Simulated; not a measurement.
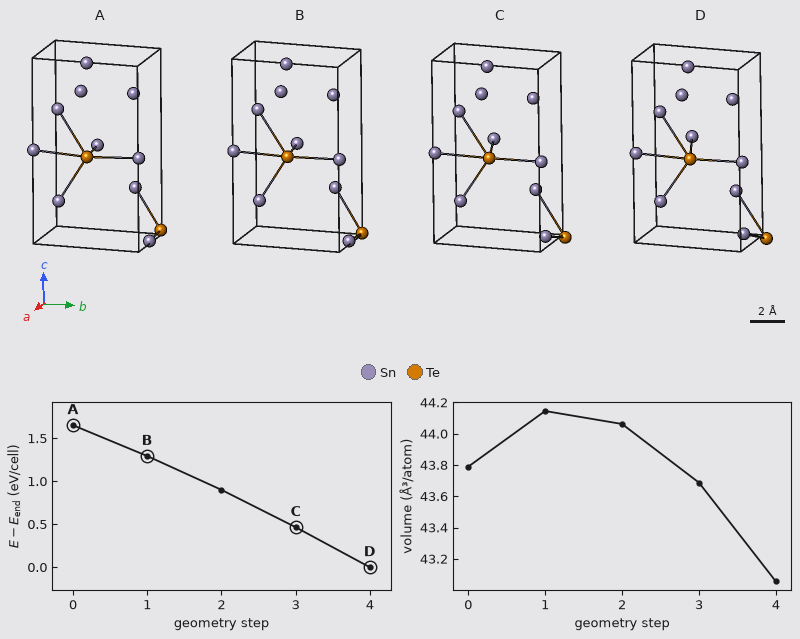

Frames of a relaxation of solid Sn$_{4}$Te (a generated structure, set up in P1) (coarse preliminary run), marked on the history of the run. A ball-and-stick model of the cell of the calculation, seen slightly off an axis.

Method: DFT PBE, scalar-relativistic, plane waves, PAW. Set-up: plane-wave cutoff 420 eV; k-point mesh 4 × 4 × 2; occupations gaussian; smearing width 0.2 eV; no spin polarisation; cell and atoms relaxed; force threshold 0.025 eV/Å; at most 60 steps.

What happens along the run?

The run was cut off at its time limit before the relaxation converged, so the last structure is only a point on the way. The atom that moves furthest relative to the cell is a Sn atom (0.70 Å roughly along [0 −1 1]). By element the largest moves are Sn 0.70 Å, Te 0.61 Å. Cell: a 6.005 → 5.956 Å (−0.8 %), b 6.463 → 6.534 Å (+1.1 %), c 11.294 → 11.092 Å (−1.8 %), α 91.8° → 92.3°, β 88.3° → 87.2°, γ 89.0° → 88.0°. Volume −1.7 %. Near-neighbour distances that change, for instance: Sn–Te 3.656 → 3.174 Å, Sn–Te 2.961 → 3.405 Å, Sn–Te 2.879 → 3.203 Å, Sn–Te 2.778 → 3.077 Å. Among the angles between lasting bonds that change: Te–Sn–Te 173.7° → 141.4°, Sn–Te–Sn 173.7° → 141.4°, Te–Sn–Te 172.0° → 142.7°. The space group stays P1 (No. 1). The energy falls by 1.653 eV per cell of the calculation in 4 geometry steps. Largest force component: 1.3 eV/Å at the start, 0.58 eV/Å at the end. The pressure goes from 0.55 to −0.66 GPa. From step 0 to 1: a Te atom moves most (0.19 Å), volume +0.8 %, energy −0.358 eV per cell of the calculation. From step 1 to 3: Sn atoms move most (0.39 Å), volume −1.0 %, energy −0.829 eV per cell of the calculation. From step 3 to 4: a Sn atom moves most (0.20 Å), volume −1.4 %, energy −0.466 eV per cell of the calculation.

The PBE cell relaxation behind this (10 atoms in its input) was stopped at its time limit after 9.4 min of wall time on one thread of Arm Neoverse V1, with a peak memory of 0.89 GiB. Command: `dft run input.yaml --threads 1 --pin off --max-ram 2560MiB --backend cpu --events-out ev --progress --plain --runs-dir out`. The host was shared, and the program was a development build.
